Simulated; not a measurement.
# Relaxation around a Ga interstitial in GaN

A Ga interstitial in GaN, a crystal with space group F4̄3m: charge state +2, in a supercell of 55 atoms whose total spin moment was set to 1 μB. The atoms were relaxed with PBE.

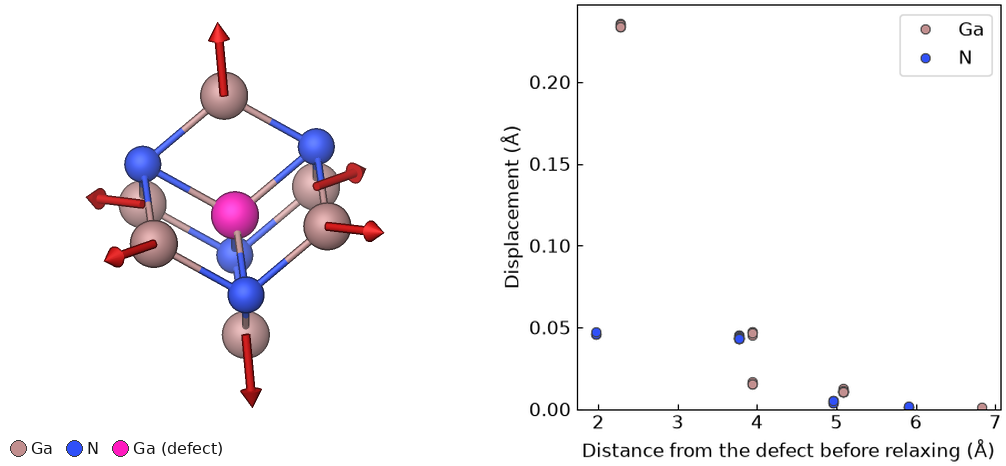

Left: the surroundings of the defect before relaxing, with arrows 6 times as long as the displacements. Right: how far each other atom moves.

The nearest neighbours of the Ga atom are four N. Their distance from it shrinks from 1.97 to 1.92 Å on average. The largest displacement of another atom is 0.24 Å; beyond 4.8 Å, half the shortest distance between a defect and its periodic image, no atom moves by more than 0.02 Å.

Run time: 60 s on 4 threads of Arm Neoverse V1, shared host (relaxation of atoms, PBE, spin-polarised, Ga28N27, 55 atoms, charge +2, k-mesh 1×1×1, cutoff 420 eV).
